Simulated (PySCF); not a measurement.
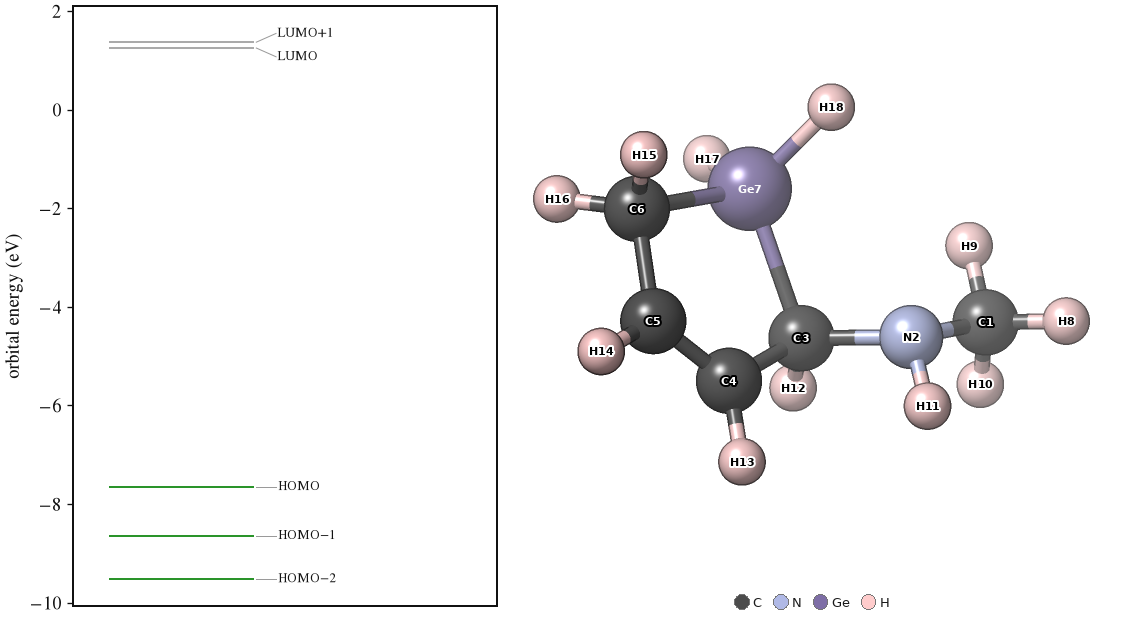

C₅H₁₁GeN, SMILES CN[C@H]1C=C[CH2][GeH2]1, singlet. Kohn-Sham orbital energies near the frontier, CAM-B3LYP/def2-SVPD with PySCF, at a GFN2-xTB geometry (no frequency check), isolated molecule; empty levels in grey, levels within 0.03 eV side by side.

Question: Where do the frontier orbitals lie?

Answer: HOMO at −7.65 eV, LUMO at 1.25 eV, 8.90 eV apart.

Question: How far below the HOMO does the next level lie?

Answer: 0.99 eV.

Question: List the levels with the atoms that carry most of them (a dash for levels above zero or within 0.03 eV of another, where shares mean little).

Answer:
```csv
orbital,energy (eV),Löwdin shares
LUMO+1,1.37,–
LUMO,1.25,–
HOMO,−7.65,"N2 50 %, C3 14 %, C1 8 %"
HOMO−1,−8.64,"C4 35 %, C5 32 %, C6 9 %"
HOMO−2,−9.52,"C6 27 %, Ge7 19 %, C3 14 %"
```

Known limits of this run: the tight-binding geometry is rougher than a DFT one and adds to the error; one conformer of a flexible molecule; empty levels above zero depend strongly on the basis.

The TDDFT CAM-B3LYP/def2-SVPD run behind this (18 atoms in its input) took 86 s on one thread of Arm Neoverse V1, with a peak memory of 1.2 GiB. The host was shared with other jobs.
